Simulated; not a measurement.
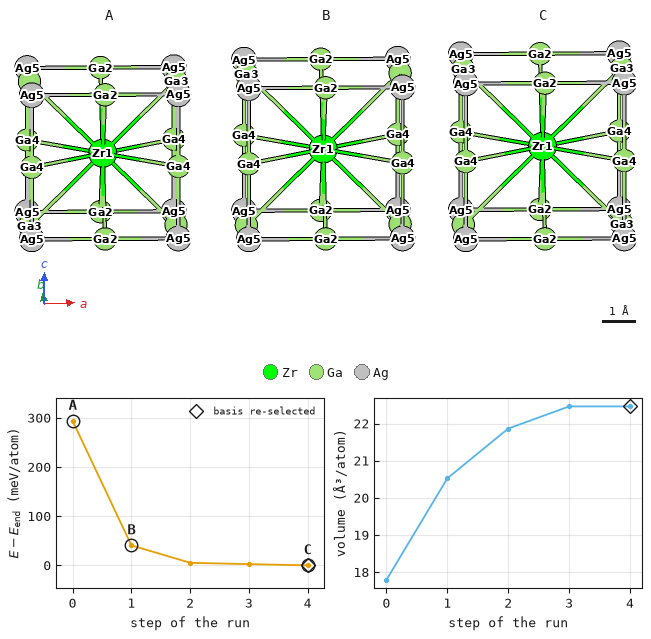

Frames of a relaxation of crystalline ZrGa₃Ag (a generated structure, set up in Pm-3m) (coarse preliminary run), marked on the history of the run. The picture is a ball-and-stick view of the cell of the calculation, seen from a free direction.

All numbers below come from DFT PBE, scalar-relativistic, plane waves, PAW. Settings: plane-wave cutoff 420 eV; k-point mesh 4 × 4 × 4; occupations gaussian; smearing width 0.1 eV; no spin polarisation; cell and atoms relaxed; force threshold 0.04 eV/Å; at most 70 steps.

Question: Describe the path.

Answer: After 3 accepted moves (4 points after the start) the energy has fallen by 294 meV per atom. All forces vanish by symmetry, so only the cell relaxes. The pressure goes from 24.90 to 0.04 GPa. The SCF was repeated once at an unchanged geometry on a basis and grid sized afresh for the cell, which shifted the energy by 2.5 meV per atom at most. The atoms keep their places relative to the cell (all moves are under 0.005 Å). The drawn cell changes as follows: a = b = c 4.464 → 4.825 Å (+8.1 %); the volume changes by +26.2 %. Near-neighbour distances that change, for instance: Zr1–Ga2 3.157 → 3.412 Å, Ga2–Ag5 2.232 → 2.412 Å. The space group stays Pm-3m (No. 221). Energy changes below include the shifts from bases selected anew. From step 0 to 1: volume +15.3 %, energy −253 meV per atom. From step 1 to 4: volume +9.4 %, energy −40.7 meV per atom.

```tsv
step	E − E(0), meV/atom	pressure, GPa	volume, Å³/atom	note
0	0.00	24.90	17.796	
1	-253.32	7.11	20.528	
2	-288.80	1.74	21.866	
3	-291.48	-0.16	22.461	
4	-293.98	0.04	22.461	same geometry, new basis
```

Timing: the PBE cell relaxation behind this (5 atoms in its input) needed 16 s of wall time on one thread of Intel Xeon at 2.8 GHz (Skylake/Cascade Lake), with a peak memory of 0.48 GiB. Launch command: `dft run input.yaml --threads 1 --pin off --max-ram 2560MiB --backend cpu --events-out ev --progress --plain --runs-dir out`. The host was shared with other jobs. The program was a development build.
